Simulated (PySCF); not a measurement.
# C2H4BCl: saddle-point search (part 1 of 4)

The run: saddle-point search of C2H4BCl. Method and program: mPW1PW91/LANL2DZ, RKS, dispersion D3(BJ), core potentials lanl2dz (PySCF 2.14.0).

Figures and captions count atoms from 1; the log counts them from 0 in places.

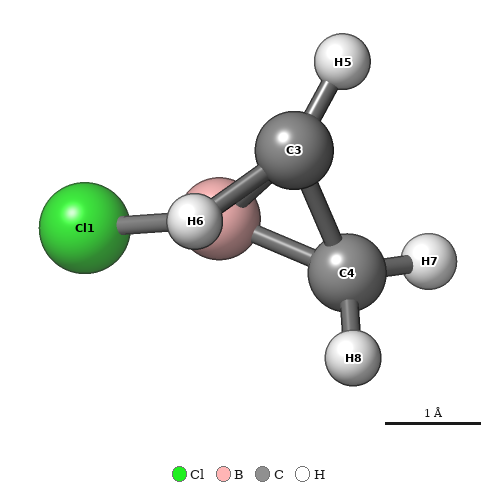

Fig. 1: The structure as given in the input (ball-and-stick view, seen at an oblique angle; atoms are numbered from 1 in the order of the input). Bond lengths as drawn: B–C 1.51 Å, B–Cl 1.72 Å, B–H 1.30 Å, C–C 1.56 Å and C–H 1.09 to 1.30 Å.

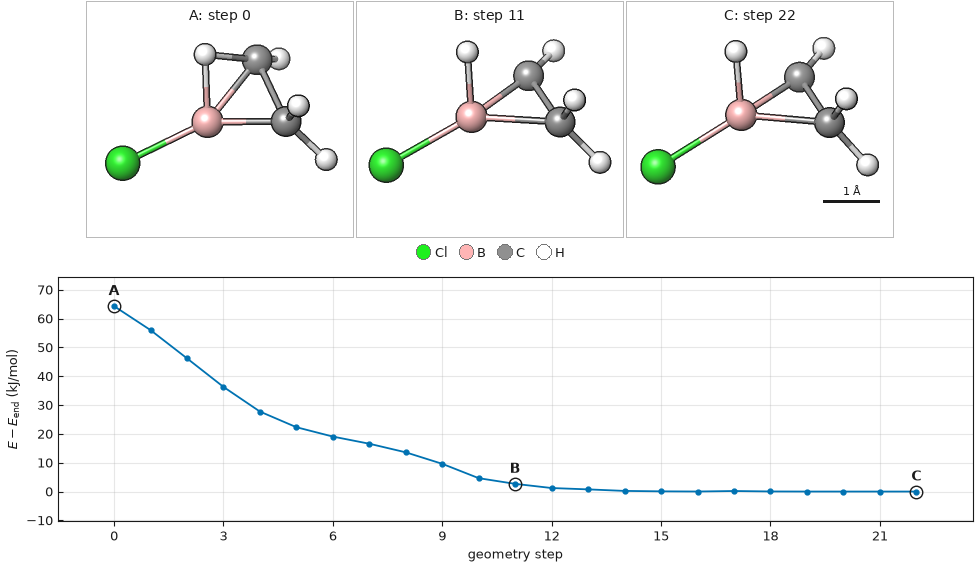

Fig. 2: Frames of the saddle-point search (ball-and-stick view, seen at a tilt) above the curves, on which the letters mark them (steps are counted from 0).

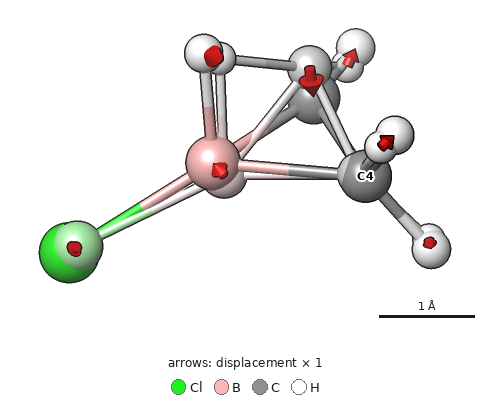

Fig. 3: Start (faint) and end (solid) with the displacements as red arrows, at true length (ball-and-stick view, seen at a tilt). The two geometries are laid on each other by the best rigid fit. The largest move after the best rigid fit is that of C3, 0.37 Å. By element the largest moves are C 0.37 Å, H 0.28 Å, B 0.21 Å, Cl 0.17 Å. Distances before and after: C3–H6 1.304 → 1.799 Å, B2–C4 1.513 → 1.656 Å, Cl1–B2 1.717 → 1.806 Å, C3–C4 1.562 → 1.511 Å. Among the angles that change: B2–C3–H5 120.4° → 156.2°, C3–B2–H6 54.5° → 81.5°, C4–C3–H5 117.0° → 134.8°. After 22 geometry steps the energy has fallen by 64.3 kJ/mol. Largest force component: 3.3 eV/Å at the start, 0.0075 eV/Å at the end. (Atoms are counted from 1 in the order of the input.)

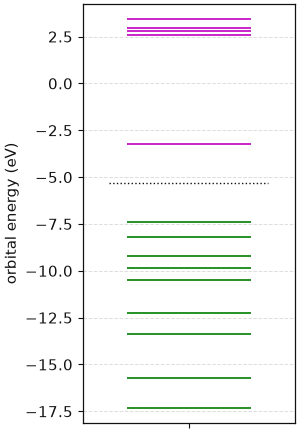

Fig. 4: Orbital energies near the frontier; the dotted line parts filled from empty levels, and levels within 0.02 eV of each other stand side by side. Highest filled −7.39 eV, lowest empty −3.22 eV, 4.17 eV apart.

The input and output of the run follow.

The input (calc.py):
```python
# ClB1CC1
from pyscf import gto, dft
from pyscf import df
from pyscf.geomopt.geometric_solver import kernel as optimise

mol = gto.M(
    atom='input.xyz',
    basis='lanl2dz',
    verbose=3,
    spin=0,
    max_memory=1860,
    ecp={'Cl': 'lanl2dz'},
)

ks = dft.RKS(mol, xc='mpw1pw')
ks = ks.density_fit(auxbasis=df.aug_etb(mol, beta=2.0))
ks.disp = 'd3bj'
converged, mol_eq = optimise(ks, maxsteps=60, transition=True, hessian=True)
print('converged:', converged)
print(mol_eq.tostring())

ks.reset(mol_eq)
mol = mol_eq
ks.kernel()
energy = ks.e_tot
print('E(%s) = %.9f' % ('MPW1PW91', energy))
```

File input.xyz:
```
8

Cl    -2.493000     0.742700    -0.419700
B     -0.868600     0.256400    -0.152000
C      0.564700     0.635200     0.151600
C      0.151300    -0.857000    -0.051400
H      1.189700     1.082900    -0.616100
H     -0.414887     0.629498     1.011932
H      0.515300    -1.352300    -0.947300
H      0.179100    -1.500100     0.823900
```

Launch command:
```bash
OMP_NUM_THREADS=1 python calc.py
```

Log:
```
converged SCF energy = -118.263873489393

WARN: DFTD3 does not support analytical Hessian, using finite difference

WARN: Mole.unit (angstrom) is changed to Bohr

#|     Arguments passed to driver run_optimizer():      |#
customengine              <pyscf.geomopt.geometric_solver.PySCFEngine object>
maxiter                   60
transition                True
----------------------------------------------------------
 Transition state optimization requested.
Custom engine selected.
Requested bond order-based connectivity but it is not available in the current engine
Bonds will be generated from interatomic distances less than 1.20 times sum of covalent radii
24 internal coordinates being used (instead of 24 Cartesians)
Internal coordinate system (atoms numbered from 1):
Distance 1-2
Distance 2-3
Distance 2-4
Distance 2-6
Distance 3-4
Distance 3-5
Distance 4-7
Distance 4-8
Angle 1-2-3
Angle 1-2-4
Angle 1-2-6
Angle 3-2-6
Angle 2-3-4
Angle 2-3-5
Angle 4-3-5
Angle 2-4-3
Angle 2-4-8
Angle 3-4-7
Angle 3-4-8
Angle 7-4-8
Out-of-Plane 2-3-4-1
Out-of-Plane 2-4-6-1
Out-of-Plane 4-2-7-8
Dihedral 1-2-3-4
Dihedral 1-2-3-5
Dihedral 4-2-3-5
Dihedral 6-2-3-4
Dihedral 6-2-3-5
Dihedral 1-2-4-3
Dihedral 1-2-4-7
Dihedral 1-2-4-8
Dihedral 3-2-4-7
Dihedral 3-2-4-8
Dihedral 6-2-4-3
Dihedral 6-2-4-7
Dihedral 6-2-4-8
Dihedral 2-3-4-7
Dihedral 2-3-4-8
Dihedral 5-3-4-2
Dihedral 5-3-4-7
Dihedral 5-3-4-8
Translation-X 1-8
Translation-Y 1-8
Translation-Z 1-8
Rotation-A 1-8
Rotation-B 1-8
Rotation-C 1-8
<class 'geometric.internal.Distance'> : 8
<class 'geometric.internal.Angle'> : 12
<class 'geometric.internal.OutOfPlane'> : 3
<class 'geometric.internal.Dihedral'> : 18
<class 'geometric.internal.TranslationX'> : 1
<class 'geometric.internal.TranslationY'> : 1
<class 'geometric.internal.TranslationZ'> : 1
<class 'geometric.internal.RotationA'> : 1
<class 'geometric.internal.RotationB'> : 1
<class 'geometric.internal.RotationC'> : 1
> ===== Optimization Info: ====
> Job type: Transition state optimization
> Maximum number of optimization cycles: 60
> Initial / maximum trust radius (Angstrom): 0.010 / 0.030
> Convergence Criteria:
> Will converge when all 5 criteria are reached:
>  |Delta-E| < 1.00e-06
>  RMS-Grad  < 3.00e-04
>  Max-Grad  < 4.50e-04
>  RMS-Disp  < 1.20e-03
>  Max-Disp  < 1.80e-03
> === End Optimization Info ===

Geometry optimization cycle 1
Cartesian coordinates (Angstrom)
 Atom        New coordinates             dX        dY        dZ
  Cl  -2.493000   0.742700  -0.419700    0.000000  0.000000  0.000000
   B  -0.868600   0.256400  -0.152000    0.000000  0.000000  0.000000
   C   0.564700   0.635200   0.151600    0.000000  0.000000  0.000000
   C   0.151300  -0.857000  -0.051400    0.000000  0.000000  0.000000
   H   1.189700   1.082900  -0.616100    0.000000  0.000000  0.000000
   H  -0.414887   0.629498   1.011932    0.000000  0.000000  0.000000
   H   0.515300  -1.352300  -0.947300    0.000000  0.000000  0.000000
   H   0.179100  -1.500100   0.823900    0.000000  0.000000  0.000000

WARN: Mole.unit (angstrom) is changed to Bohr

converged SCF energy = -118.263873489392
--------------- DFRKS_Scanner gradients ---------------
         x                y                z
0 Cl     0.0262452306    -0.0100194499     0.0086018322
1 B    -0.0046236987     0.0135015080     0.0390142604
2 C     0.0637360977     0.0368799088     0.0213387044
3 C    -0.0101447756     0.0369150871    -0.0061161168
4 H    -0.0098029104    -0.0307590568    -0.0296197410
5 H    -0.0613256785    -0.0499922118    -0.0364328399
6 H     0.0021036562     0.0008473913     0.0014953295
7 H    -0.0061879458     0.0026250956     0.0017103579
----------------------------------------------
cycle 1: E = -118.263873489  dE = -118.264  norm(grad) = 0.139758
>> Using Hessian data provided via params...
>> Initial Cartesian Hessian Eigenvalues
Hessian Eigenvalues:  -4.822e-02 -1.137e-02 -1.931e-03 -8.826e-04  1.649e-04  2.197e-04  5.597e-04
 6.300e-03  1.672e-02  2.886e-02  3.482e-02  3.928e-02    .....    8.595e-01  9.339e-01  1.158e+00

== Summary of harmonic free energy analysis ==
Note: Rotational symmetry is set to 1 regardless of true symmetry
2 Imaginary Frequencies (cm^-1): 861.857i 161.449i
Note: Free energy does not include contribution from imaginary mode(s)

Free energy contributions calculated at @ 300.00 K:
Zero-point vibrational energy:                                   33.6048 kcal/mol
H   (Trans + Rot + Vib = Tot):   1.4904 +   0.8942 +   0.7196 =   3.1043 kcal/mol
S   (Trans + Rot + Vib = Tot):  38.8901 +  24.7959 +   3.4254 =  67.1115 cal/mol/K
TS  (Trans + Rot + Vib = Tot):  11.6670 +   7.4388 +   1.0276 =  20.1334 kcal/mol

Ground State Electronic Energy    : E0                        =  -118.26387349 au (    -74211.7011 kcal/mol)
Free Energy Correction (Harmonic) : ZPVE + [H-TS]_T,R,V       =     0.02641487 au (        16.5756 kcal/mol)
Gibbs Free Energy (Harmonic)      : E0 + ZPVE + [H-TS]_T,R,V  =  -118.23745862 au (    -74195.1255 kcal/mol)

Step    0 : Gradient = 4.941e-02/8.711e-02 (rms/max) Energy = -118.2638734894
Hessian Eigenvalues:  -1.795e-02 -6.473e-03 -4.058e-04 -3.196e-05  7.126e-05  1.797e-03  6.978e-03
 7.009e-03  9.685e-03  2.835e-02  3.187e-02  3.566e-02    .....    3.612e-01  3.681e-01  3.714e-01

Geometry optimization cycle 2
Cartesian coordinates (Angstrom)
 Atom        New coordinates             dX        dY        dZ
  Cl  -2.498864   0.750000  -0.422081   -0.005864  0.007300 -0.002381
   B  -0.867008   0.260267  -0.153018    0.001592  0.003867 -0.001018
   C   0.553910   0.637843   0.139374   -0.010790  0.002643 -0.012226
   C   0.153890  -0.861702  -0.053297    0.002590 -0.004702 -0.001897
   H   1.194619   1.090675  -0.612111    0.004919  0.007775  0.003989
   H  -0.413463   0.623062   1.019366    0.001424 -0.006436  0.007434
   H   0.519903  -1.364457  -0.944580    0.004603 -0.012157  0.002720
   H   0.183062  -1.500084   0.825338    0.003962  0.000016  0.001438
converged SCF energy = -118.267036853765
--------------- DFRKS_Scanner gradients ---------------
         x                y                z
0 Cl     0.0224382124    -0.0089275698     0.0078642073
1 B     0.0019650815     0.0145555428     0.0392699526
2 C     0.0580734300     0.0361858410     0.0215527385
3 C    -0.0087903739     0.0334400054    -0.0066333200
4 H    -0.0100883119    -0.0295824088    -0.0303069833
5 H    -0.0598530024    -0.0477460081    -0.0349469958
6 H     0.0023810347    -0.0001283001     0.0017341249
7 H    -0.0061262946     0.0022030847     0.0014569081
----------------------------------------------
cycle 2: E = -118.267036854  dE = -0.00316336  norm(grad) = 0.133495
Step    1 : Displace = 1.004e-02/1.652e-02 (rms/max) Trust = 1.000e-02 (=) Grad = 4.720e-02/8.416e-02 (rms/max) E (change) = -118.2670368538 (-3.163e-03) Quality = 0.999
Hessian Eigenvalues:  -1.854e-02 -5.892e-03 -4.047e-04 -3.176e-05  7.138e-05  1.801e-03  6.992e-03
 7.101e-03  9.665e-03  2.836e-02  3.187e-02  3.571e-02    .....    3.612e-01  3.681e-01  3.714e-01

Geometry optimization cycle 3
Cartesian coordinates (Angstrom)
 Atom        New coordinates             dX        dY        dZ
  Cl  -2.507205   0.761368  -0.426030   -0.008341  0.011368 -0.003949
   B  -0.865576   0.266623  -0.154705    0.001432  0.006356 -0.001687
   C   0.539574   0.641739   0.121101   -0.014336  0.003895 -0.018274
   C   0.156730  -0.867204  -0.056095    0.002840 -0.005502 -0.002798
   H   1.202398   1.102139  -0.606089    0.007778  0.011464  0.006022
   H  -0.412265   0.613119   1.029127    0.001197 -0.009943  0.009761
   H   0.524912  -1.380820  -0.940669    0.005009 -0.016363  0.003911
   H   0.188110  -1.497950   0.827832    0.005047  0.002134  0.002494
converged SCF energy = -118.270768070849
--------------- DFRKS_Scanner gradients ---------------
         x                y                z
0 Cl     0.0176095417    -0.0075050660     0.0069540288
1 B     0.0114681702     0.0159636701     0.0392091528
2 C     0.0491099069     0.0348743560     0.0212833093
3 C    -0.0071973148     0.0289200801    -0.0071307813
4 H    -0.0102115960    -0.0278389996    -0.0309741299
5 H    -0.0575025045    -0.0447766230    -0.0326181878
6 H     0.0027329666    -0.0013379912     0.0021139569
7 H    -0.0060085837     0.0017016000     0.0011508867
----------------------------------------------
cycle 3: E = -118.270768071  dE = -0.00373122  norm(grad) = 0.125007
Step    2 : Displace = 1.422e-02/2.320e-02 (rms/max) Trust = 1.414e-02 (+) Grad = 4.420e-02/7.985e-02 (rms/max) E (change) = -118.2707680708 (-3.731e-03) Quality = 0.992
Hessian Eigenvalues:  -2.033e-02 -4.548e-03 -4.047e-04 -3.176e-05  7.138e-05  1.802e-03  6.993e-03
 7.184e-03  9.740e-03  2.837e-02  3.186e-02  3.565e-02    .....    3.612e-01  3.681e-01  3.714e-01

Geometry optimization cycle 4
Cartesian coordinates (Angstrom)
 Atom        New coordinates             dX        dY        dZ
  Cl  -2.519697   0.776321  -0.432205   -0.012493  0.014953 -0.006175
   B  -0.865194   0.275848  -0.156732    0.000382  0.009224 -0.002027
   C   0.522978   0.646340   0.093826   -0.016597  0.004602 -0.027275
   C   0.160451  -0.873818  -0.060039    0.003721 -0.006614 -0.003944
   H   1.215991   1.118733  -0.596539    0.013594  0.016594  0.009550
   H  -0.412951   0.596300   1.041510   -0.000686 -0.016819  0.012383
   H   0.529886  -1.402886  -0.935326    0.004974 -0.022066  0.005343
   H   0.196505  -1.491907   0.832358    0.008396  0.006043  0.004526
converged SCF energy = -118.274540507635
--------------- DFRKS_Scanner gradients ---------------
         x                y                z
0 Cl     0.0116830989    -0.0057131483     0.0058807494
1 B     0.0236202594     0.0175672564     0.0379988270
2 C     0.0362045382     0.0326979427     0.0203458907
3 C    -0.0054595300     0.0230781555    -0.0074514353
4 H    -0.0098278944    -0.0252204435    -0.0312775292
5 H    -0.0535764786    -0.0409376521    -0.0290439756
6 H     0.0031234815    -0.0026971553     0.0026723679
7 H    -0.0057672257     0.0012261277     0.0008583006
----------------------------------------------
cycle 4: E = -118.274540508  dE = -0.00377244  norm(grad) = 0.114396
Step    3 : Displace = 2.014e-02/3.165e-02 (rms/max) Trust = 2.000e-02 (+) Grad = 4.045e-02/7.342e-02 (rms/max) E (change) = -118.2745405076 (-3.772e-03) Quality = 0.985
Hessian Eigenvalues:  -2.372e-02 -2.955e-03 -4.047e-04 -3.172e-05  7.138e-05  1.806e-03  7.004e-03
 7.332e-03  1.016e-02  2.839e-02  3.183e-02  3.555e-02    .....    3.612e-01  3.681e-01  3.715e-01

Geometry optimization cycle 5
Cartesian coordinates (Angstrom)
 Atom        New coordinates             dX        dY        dZ
  Cl  -2.539391   0.793107  -0.441648   -0.019694  0.016786 -0.009443
   B  -0.868941   0.288509  -0.158559   -0.003747  0.012662 -0.001827
   C   0.507001   0.650691   0.053174   -0.015977  0.004350 -0.040652
   C   0.165174  -0.880709  -0.065439    0.004723 -0.006890 -0.005400
   H   1.241436   1.140331  -0.580043    0.025444  0.021597  0.016496
   H  -0.418928   0.569573   1.055567   -0.005977 -0.026727  0.014057
   H   0.532715  -1.430389  -0.929056    0.002829 -0.027503  0.006270
   H   0.211490  -1.477815   0.840230    0.014985  0.014093  0.007872
converged SCF energy = -118.277798846519
--------------- DFRKS_Scanner gradients ---------------
         x                y                z
0 Cl     0.0050714350    -0.0036897621     0.0047052011
1 B     0.0349694235     0.0183685981     0.0337893159
2 C     0.0208700861     0.0296457698     0.0191489738
3 C    -0.0038735719     0.0159696268    -0.0073654084
4 H    -0.0083955392    -0.0214044155    -0.0304045372
5 H    -0.0468013145    -0.0360905265    -0.0240228024
6 H     0.0034097792    -0.0039025563     0.0033344650
7 H    -0.0052577456     0.0011083024     0.0007925275
----------------------------------------------
cycle 5: E = -118.277798847  dE = -0.00325834  norm(grad) = 0.101781
Step    4 : Displace = 2.850e-02/4.289e-02 (rms/max) Trust = 2.828e-02 (+) Grad = 3.599e-02/6.380e-02 (rms/max) E (change) = -118.2777988465 (-3.258e-03) Quality = 0.979
Hessian Eigenvalues:  -2.884e-02 -1.752e-03 -4.043e-04 -3.163e-05  7.138e-05  1.810e-03  7.019e-03
 7.521e-03  1.167e-02  2.842e-02  3.165e-02  3.582e-02    .....    3.612e-01  3.681e-01  3.715e-01

Geometry optimization cycle 6
Cartesian coordinates (Angstrom)
 Atom        New coordinates             dX        dY        dZ
  Cl  -2.563785   0.805384  -0.452712   -0.024394  0.012276 -0.011065
   B  -0.878608   0.302102  -0.158069   -0.009667  0.013593  0.000490
   C   0.498055   0.651545   0.004398   -0.008946  0.000854 -0.048776
   C   0.170927  -0.885768  -0.070991    0.005753 -0.005060 -0.005552
   H   1.278129   1.157319  -0.558068    0.036693  0.016988  0.021975
   H  -0.436903   0.541232   1.067831   -0.017976 -0.028341  0.012264
   H   0.532056  -1.454547  -0.925151   -0.000659 -0.024159  0.003904
   H   0.234150  -1.457381   0.849383    0.022660  0.020433  0.009153
converged SCF energy = -118.279865958464
--------------- DFRKS_Scanner gradients ---------------
         x                y                z
0 Cl    -0.0002502204    -0.0021364878     0.0038281528
1 B     0.0376545923     0.0172423338     0.0256613132
2 C     0.0099568912     0.0263399978     0.0191408362
3 C    -0.0027372687     0.0091363108    -0.0068135490
4 H    -0.0060388572    -0.0172227053    -0.0277274260
5 H    -0.0375252390    -0.0305516083    -0.0188521156
6 H     0.0032524856    -0.0043951131     0.0036714891
7 H    -0.0043260134     0.0016001593     0.0010839376
----------------------------------------------
cycle 6: E = -118.279865958  dE = -0.00206711  norm(grad) = 0.0869156
Step    5 : Displace = 3.267e-02/4.832e-02 (rms/max) Trust = 3.000e-02 (+) Grad = 3.073e-02/5.193e-02 (rms/max) E (change) = -118.2798659585 (-2.067e-03) Quality = 0.990
Hessian Eigenvalues:  -3.455e-02 -1.478e-03 -4.037e-04 -3.160e-05  7.146e-05  1.811e-03  7.028e-03
 7.600e-03  1.389e-02  2.850e-02  3.101e-02  3.707e-02    .....    3.612e-01  3.681e-01  3.715e-01

Geometry optimization cycle 7
Cartesian coordinates (Angstrom)
 Atom        New coordinates             dX        dY        dZ
  Cl  -2.585108   0.812285  -0.462173   -0.021323  0.006901 -0.009461
   B  -0.890923   0.312897  -0.154317   -0.012315  0.010794  0.003752
   C   0.493673   0.647336  -0.045098   -0.004381 -0.004208 -0.049496
   C   0.178499  -0.888979  -0.075270    0.007572 -0.003210 -0.004280
   H   1.315119   1.161019  -0.538292    0.036990  0.003700  0.019776
   H  -0.469638   0.523440   1.078960   -0.032735 -0.017792  0.011129
   H   0.532487  -1.468468  -0.925523    0.000431 -0.013921 -0.000371
   H   0.260808  -1.439012   0.855988    0.026658  0.018369  0.006604
converged SCF energy = -118.281103640892
--------------- DFRKS_Scanner gradients ---------------
         x                y                z
0 Cl    -0.0030017407    -0.0013518566     0.0036239671
1 B     0.0335794297     0.0153043181     0.0154940936
2 C     0.0033373400     0.0226020505     0.0190577119
3 C    -0.0017249988     0.0036181877    -0.0057276619
4 H    -0.0034964555    -0.0137122314    -0.0237052258
5 H    -0.0282274361    -0.0245322318    -0.0135440223
6 H     0.0026017103    -0.0041057705     0.0034379436
7 H    -0.0030698481     0.0021894237     0.0013783346
```

Timing: the PySCF run behind this (8 atoms in its input) needed 1.7 min (wall time) on one thread of Arm Neoverse V2. The host was shared with other jobs, which can slow a run.
